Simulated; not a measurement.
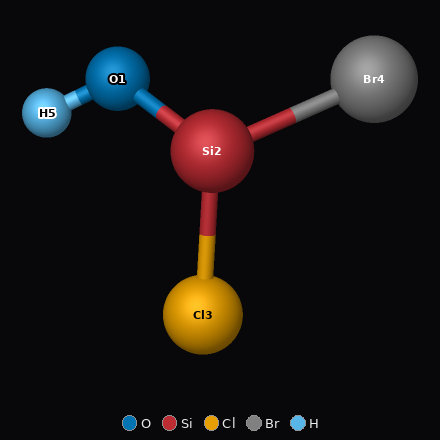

The system is BrClHOSi, SMILES O[Si](Cl)Br, spin multiplicity 2; the picture shows the reference structure. The first coordinate is: umbrella angle at Si2 (between each of its bonds and their common axis; 90 is planar); the second: change of the bonds Si2–O1, Si2–Cl3, Si2–Br4, all alike. Nothing is relaxed (all other coordinates rigid). The grid has 11 × 11 points. Points are written as (first, second). Energies: kJ/mol, counted from the relaxed molecule at the same level. Energies and slopes of some neighbouring points disagree (a jump in structure or state, or too coarse a mesh). Level of theory: UKS PBE0-D4/def2-SVP.

Its coordinates:

```yaml
atoms:
  - { symbol: O, position_ang: [0.6011, 0.8287, -0.6955] }
  - { symbol: Si, position_ang: [-0.2139, 0.1356, 0.5648] }
  - { symbol: Cl, position_ang: [-1.6952, -1.1171, -0.1810] }
  - { symbol: Br, position_ang: [1.2811, -1.0249, 1.7267] }
  - { symbol: H, position_ang: [0.0767, 1.1040, -1.4565] }
```

Range: umbrella angle at Si2 (between each of its bonds and their common axis; 90 is planar) from 57.9 to 122.1°; change of the bonds Si2–O1, Si2–Cl3, Si2–Br4, all alike from −0.218 to 0.337 Å.

> Predict the map.

The lowest grid point is at (109.2°, 0.004 Å), 0.39 kJ/mol from the relaxed molecule at the same level. Some other grid points that lie below all their computed neighbours, which need not make them true minima: (70.8°, 0.004 Å) (0.25 kJ/mol higher). The highest grid point, (57.9°, −0.218 Å), lies 375 kJ/mol above the lowest.

| second ↓, first → | 57.9 | 64.3 | 70.8 | 77.2 | 83.6 | 90.0 | 96.4 | 102.8 | 109.2 | 115.7 | 122.1 |
| --- | --- | --- | --- | --- | --- | --- | --- | --- | --- | --- | --- |
| 0.337 | 248 | 223 | 218 | 229 | 250 | 265 | 252 | 230 | 218 | 223 | 247 |
| 0.282 | 201 | 172 | 166 | 179 | 205 | 224 | 207 | 180 | 166 | 172 | 200 |
| 0.226 | 156 | 123 | 116 | 132 | 163 | 187 | 164 | 133 | 117 | 123 | 156 |
| 0.171 | 119 | 81 | 73 | 90 | 126 | 157 | 128 | 91 | 73 | 80 | 118 |
| 0.115 | 90 | 46 | 36 | 55 | 97 | 136 | 98 | 56 | 37 | 45 | 88 |
| 0.060 | 73 | 23 | 11 | 31 | 77 | 127 | 79 | 32 | 11 | 22 | 72 |
| 0.004 | 73 | 15 | 1 | 21 | 71 | 134 | 73 | 21 | 0 | 14 | 71 |
| −0.052 | 96 | 29 | 10 | 30 | 84 | 160 | 84 | 30 | 10 | 27 | 94 |
| −0.107 | 148 | 69 | 46 | 65 | 120 | 191 | 120 | 64 | 45 | 68 | 145 |
| −0.163 | 238 | 147 | 117 | 133 | 188 | 254 | 188 | 132 | 115 | 144 | 235 |
| −0.218 | 375 | 268 | 230 | 243 | 297 | 359 | 295 | 241 | 228 | 265 | 371 |

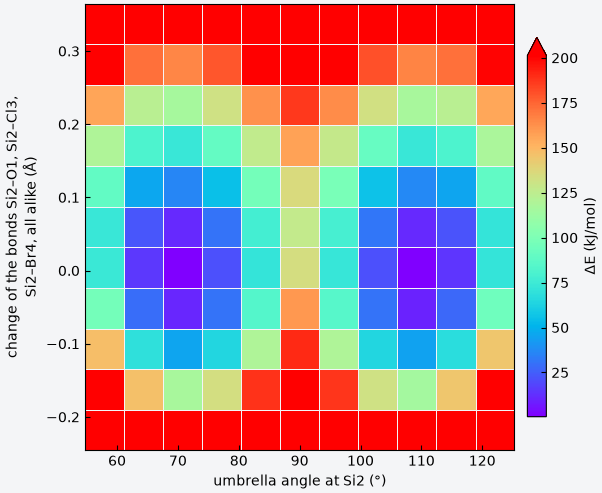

The picture shows one coloured cell a grid point, one colour for all values above the top of the scale.

Time for the 121 points that were run: 17 min on 1 thread of Intel(R) Xeon(R) Processor @ 2.70GHz, on a shared host.
